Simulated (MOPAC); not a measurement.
**CH5FNOTa (SMILES [CH3][Ta]([NH2])(=[O])[F]): PM6-D3**

Aim: the vertical ionisation energy of CH5FNOTa at PM6-D3, from 2 runs. 

The results are computed with MOPAC 23.2.5.

## (1) The system as given

The species is CH5FNOTa (10 atoms), meant as a singlet with charge 0. As SMILES, `[CH3][Ta]([NH2])(=[O])[F]`. Geometry: optimised at PM6-D3. This is one conformer, not always the lowest.

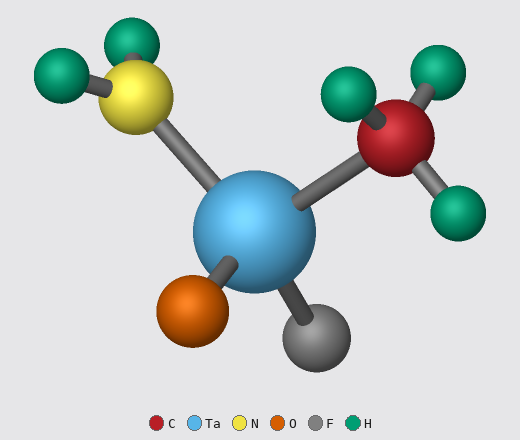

The structure, seen from a chosen angle (carbon red, tantalum blue, nitrogen yellow, oxygen orange, fluorine grey, hydrogen teal).

## (2) The harmonic vibrations at PM6-D3

Contents of job.mop:

```
PM6-D3 FORCE THERMO AUX(PRECISION=6) T=10M THREADS=1

[CH3][Ta]([NH2])(=[O])[F]
C -0.960633 1 -0.065521 1 1.146933 1
Ta 0.154357 1 0.660746 1 -0.513555 1
N 1.285067 1 -0.879330 1 -0.861876 1
O 1.184112 1 1.661575 1 0.311374 1
F -0.899096 1 1.610775 1 -1.787428 1
H -1.498268 1 0.821529 1 1.490974 1
H -0.219951 1 -0.428404 1 1.857304 1
H -1.614735 1 -0.842153 1 0.758644 1
H 2.220167 1 -1.066049 1 -0.530559 1
H 1.056711 1 -1.565999 1 -1.571787 1
```

Command:

```console
mopac job.mop
```

job.out:

```text
MOPAC v23.2.5
PM6-D3 CALCULATION RESULTS
[...]
           Empirical Formula: C H5 N O Ta F  =    10 atoms
      MOLECULAR POINT GROUP   :   C1
[...]
 DIPOLE           X         Y         Z       TOTAL
 POINT-CHG.    -1.217     3.407    -0.762     3.697
 HYBRID         0.170     0.587     0.399     0.730
 SUM           -1.047     3.993    -0.363     4.144
          GRADIENT NORM =   0.10591
[...]
          ZERO POINT ENERGY      36.060 KCAL/MOL
[...]
 FREQUENCY            73.84         C  1 -- H  6         +34.8% (711.3%)      0.9%
[...]
 FREQUENCY            96.50         C  1 -- H  8         +25.2% (373.5%)     26.6%
[...]
 FREQUENCY          2716.31         C  1 -- H  7         +52.4% ( 74.3%)     98.5%
[...]
 FREQUENCY          2749.78         C  1 -- H  8         +39.7% ( 60.8%)     98.6%
[...]
 FREQUENCY          2808.91         N  3 -- H 10         +57.8% ( 77.5%)     98.5%
[...]
 FREQUENCY          2847.19         N  3 -- H  9         +58.5% ( 75.3%)     98.8%
[...]
   TEMP. (K)   PARTITION FUNCTION   H.O.F.    ENTHALPY  HEAT CAPACITY ENTROPY
                                   KCAL/MOL   CAL/MOLE    CAL/K/MOL  CAL/K/MOL
 298.00  VIB.     0.1511D+03                  3483.9455    21.7257    21.6629
         ROT.     0.1668D+06                   888.2803     2.9808    26.8765
         INT.     0.2521D+08                  4372.2258    24.7065    48.5394
         TRA.     0.3753D+28                  1480.4672     4.9680    42.4111
         TOT.                     -173.813    5852.6930    29.6745    90.9506
 200.00  VIB.     0.2109D+02                  1612.8557    16.1306    14.1233
         ROT.     0.9173D+05                   596.1613     2.9808    25.6879
[...]
           FORCE CONSTANT IN CARTESIAN COORDINATES (Millidynes/A)
    ATOM   CHEMICAL       X               Y               Z
   NUMBER   SYMBOL  FORCE CONSTANT  FORCE CONSTANT  FORCE CONSTANT
      1       C        3.568702        5.768352        5.921277
      2      Ta        3.666158        7.014283       11.541068
      3       N        0.890965        6.206841        5.654622
      4       O        0.736196        1.017455        8.572951
      5       F        0.694203        1.978592        1.678372
      6       H        0.587744        3.782806        0.617574
      7       H        0.631442        1.806878        2.558399
      8       H        0.692032        0.932790        3.408180
      9       H        0.246221        2.035385        3.029127
     10       H        0.283402        1.648275        3.367297
[...]
 * JOB ENDED NORMALLY *
[...]
```

Run time: 0.24 s. Hardware: 1 thread of Arm Neoverse V1, shared host.

## (3) The doublet cation: a single-point energy at PM6-D3

Contents of calc.mop:

```
PM6-D3 DOUBLET 1SCF CHARGE=1 DISP AUX(PRECISION=9) THREADS=1


C -0.960633 1 -0.065521 1 1.146933 1
Ta 0.154357 1 0.660746 1 -0.513555 1
N 1.285067 1 -0.879330 1 -0.861876 1
O 1.184112 1 1.661575 1 0.311374 1
F -0.899096 1 1.610775 1 -1.787428 1
H -1.498268 1 0.821529 1 1.490974 1
H -0.219951 1 -0.428404 1 1.857304 1
H -1.614735 1 -0.842153 1 0.758644 1
H 2.220167 1 -1.066049 1 -0.530559 1
H 1.056711 1 -1.565999 1 -1.571787 1
```

Command:

```console
mopac calc.mop
```

calc.out:

```text
MOPAC v23.2.5
PM6-D3 CALCULATION RESULTS
[...]
           Empirical Formula: C H5 N O Ta F  =    10 atoms
      MOLECULAR POINT GROUP   :   C1
[...]
     SCF FIELD WAS ACHIEVED
[...]
                              SUM =          3.36686 KCAL/MOL = FINAL HEAT OF FORMATION
          TOTAL ENERGY            =      -1259.18065 EV
          ELECTRONIC ENERGY       =      -3439.07162 EV
          CORE-CORE REPULSION     =       2179.89097 EV
          COSMO AREA              =        125.25 SQUARE ANGSTROMS
          COSMO VOLUME            =        116.15 CUBIC ANGSTROMS
          IONIZATION POTENTIAL    =         13.947251 EV
          ALPHA SOMO LUMO (EV)    =        -14.348 -4.222
          BETA  SOMO LUMO (EV)    =        -13.947 -7.214
          NO. OF ALPHA ELECTRONS  =         16
          NO. OF BETA  ELECTRONS  =         15
          MOLECULAR WEIGHT        =        247.0029         POINT GROUP:  C1
[...]
                             CARTESIAN COORDINATES
   1    C       -0.960633000    -0.065521000     1.146933000
   2   Ta        0.154357000     0.660746000    -0.513555000
   3    N        1.285067000    -0.879330000    -0.861876000
   4    O        1.184112000     1.661575000     0.311374000
   5    F       -0.899096000     1.610775000    -1.787428000
   6    H       -1.498268000     0.821529000     1.490974000
   7    H       -0.219951000    -0.428404000     1.857304000
   8    H       -1.614735000    -0.842153000     0.758644000
   9    H        2.220167000    -1.066049000    -0.530559000
  10    H        1.056711000    -1.565999000    -1.571787000
           Empirical Formula: C H5 N O Ta F  =    10 atoms
[...]
              NET ATOMIC CHARGES AND DIPOLE CONTRIBUTIONS
  ATOM NO.   TYPE          CHARGE      No. of ELECS.   s-Pop       p-Pop       d-Pop
    1          C          -0.255637        4.2556     1.13447     3.12117
    2         Ta           1.186314        3.8137     0.78735     0.01041     3.01593
    3          N          -0.425433        5.4254     1.51299     3.91244
    4          O          -0.114697        6.1147     1.77215     4.34254
    5          F          -0.417168        7.4172     1.95184     5.46532
    6          H           0.194981        0.8050     0.80502
    7          H           0.194414        0.8056     0.80559
    8          H           0.186620        0.8134     0.81338
    9          H           0.224371        0.7756     0.77563
   10          H           0.226234        0.7738     0.77377
 DIPOLE           X         Y         Z       TOTAL
 POINT-CHG.     0.363    -4.859     4.666     6.746
 HYBRID         0.157    -0.508    -0.469     0.709
 SUM            0.520    -5.366     4.197     6.832
[...]
                    (S**2)  =    0.773100
[...]
 * JOB ENDED NORMALLY *
[...]
```

Wall time 0.06 s (1 thread of Arm Neoverse V1, shared host).

## (4) Summary of results

At PM6-D3:

| quantity | value |
| --- | --- |
| run 2, PM6-D3: heat of formation | -173.8 kcal/mol |
| run 2, PM6-D3: lowest harmonic wavenumber | 74 cm⁻¹ |
| run 2, PM6-D3: highest harmonic wavenumber | 2847 cm⁻¹ |
| run 2, PM6-D3: zero-point energy | 150.9 kJ/mol |
| doublet cation: total energy | -46.27404 Eh |
| doublet cation: HOMO energy (over α and β) | -13.95 eV |
| doublet cation: LUMO energy (over α and β) | -7.21 eV |
| doublet cation: dispersion energy | -7.54 kJ/mol |
| doublet cation: heat of formation | 3.4 kcal/mol |
| doublet cation: ⟨S²⟩ | 0.773 |
| vertical ionisation energy (to the doublet cation) | 7.683 eV |

What this shows: Removing an electron at fixed nuclei costs 7.68 eV (741 kJ/mol). All 24 modes (run 2, PM6-D3) are real, so the shape is a minimum at this level.
